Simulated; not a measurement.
# Ge: what the fields show

```
Ge
1.0
     3.92091    0.00000    0.00000
     0.00000    3.92091    0.00000
     0.00000    0.00000    5.76586
Ge
4
Direct
  0.00000 0.50000 0.25000
  0.50000 0.50000 0.50000
  0.50000 0.00000 0.75000
  0.00000 0.00000 0.00000
```

Space group I4₁/amd; a generated structure, not necessarily the stable one.

Computed with DFT r2SCAN, scalar-relativistic, plane waves, PAW.

In a PAW calculation such maps are meaningful between the atoms, not at the nuclei.

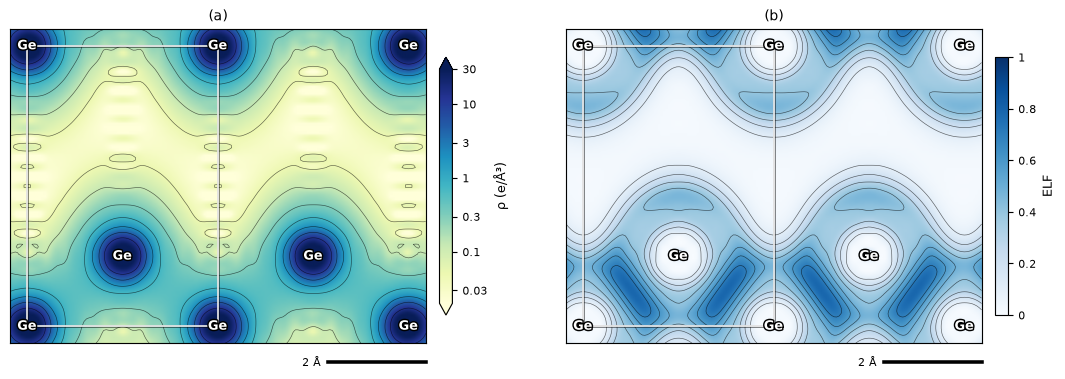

Figure 1. (a) valence charge density (pseudo); (b) electron localisation function on the (010) plane of the conventional cell.

Describe what can be read from this map.

Answer. The plane passes through Ge nuclei. Ge–Ge (2.43 Å): ρ at the midpoint is about 0.53 e/Å³; the ELF peaks at about 0.80 between the atoms, as expected for a shared electron pair. The density dies away to nearly zero in the voids.

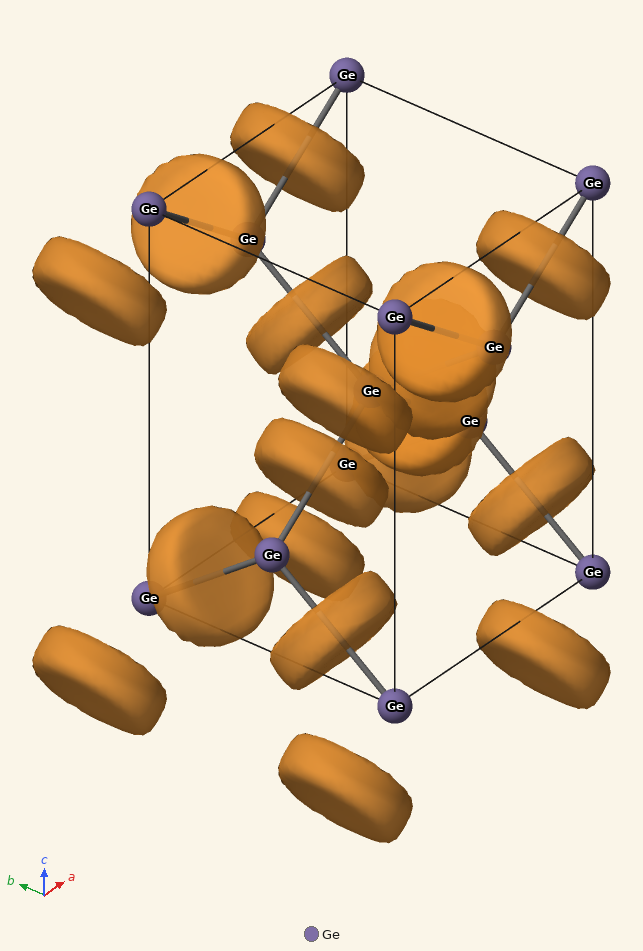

Figure 2. Isosurface of the ELF at 0.55 (orange), seen at an oblique angle. Only the valence region is drawn (cores and ρ < 0.01 e/Å³ removed). Sticks mark near contacts.

Identify the bonds, lone pairs and shells in this picture.

Answer. The ELF exceeds this value in eight regions between bonded Ge–Ge atoms (shared pairs), counted in one cell of 4 atoms. Any copies at cell faces, edges or corners count once.

Does the calculation give a band gap?

Answer. It is gapped, with a Kohn–Sham gap of 0.39 eV on the k-point mesh, an upper bound to the gap of this method.

Time and hardware: the r2SCAN single point behind this (4 atoms in its input) took 6 s on 4 threads of Arm Neoverse V1, with a peak memory of 0.61 GiB. Command: `dft run input.yaml --threads 4 --pin off --max-ram 11264MiB --backend cpu --events-out ev --progress --plain --runs-dir out`. The host was shared, and the program was a development build.
